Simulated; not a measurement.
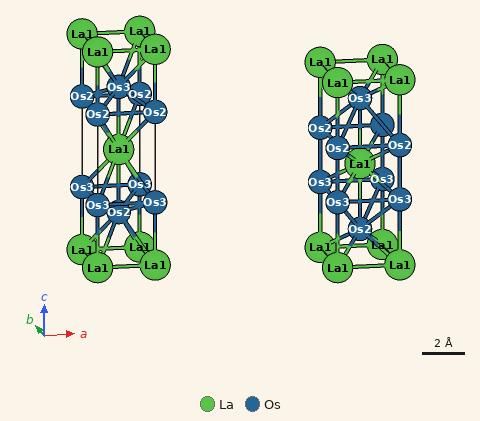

Two geometries of a crystal of LaOs2 (built on the MoPt2 type), drawn at one scale. One is the start of a relaxation, the other its converged end. A ball-and-stick model of the conventional cell (2 times the calculation's cell), seen slightly off an axis. Lengths and directions refer to the drawn axes.

Method: DFT PBEsol, scalar-relativistic, plane waves, PAW. (plane-wave cutoff 420 eV; k-point mesh 12 × 12 × 12; occupations gaussian; smearing width 0.05 eV; no spin polarisation; cell and atoms relaxed; force threshold 0.01 eV/Å; at most 60 steps)

**Which of the two is the end point?**

The left one is the relaxed one. The largest moves relative to the cell, 0.68 Å, are those of Os2 and Os3. Os3 goes along −c. La stays in place. The volume changes by −4.3 %, with a 3.069 → 2.840 Å (−7.5 %), b 4.370 → 3.878 Å (−11.3 %), c 9.207 → 10.734 Å (+16.6 %). Some distances before and after: Os2–Os3 2.701 → 4.504 Å, Os2–Os3 (another image) 3.279 → 2.553 Å, La1–Os2 2.992 → 3.294 Å, Os2–Os2 3.069 → 2.840 Å. Bonds break: Os2–Os3 (2.70 → 4.50 Å). The space group stays Immm (No. 71). The energy falls by 884 meV per atom in 15 accepted moves (17 points after the start). The largest force component goes from 0.31 to 0.0019 eV/Å. Pressure: −10.99 GPa at the start and 0.00 GPa at the end. At 2 points the geometry stayed and the basis and grid were re-selected for the new cell (energy shift of 3.5 meV per atom at most each time).

Timing: the PBEsol cell relaxation behind this (3 atoms in its input) needed 3.7 min of wall time on 4 threads of Arm Neoverse N1, with a peak memory of 0.68 GiB. The command was `dft run input.yaml --threads 4 --pin off --max-ram 4096MiB --backend cpu --events-out ev --progress --plain --runs-dir out`. The host was shared, so the time is rough. The program was a development build.
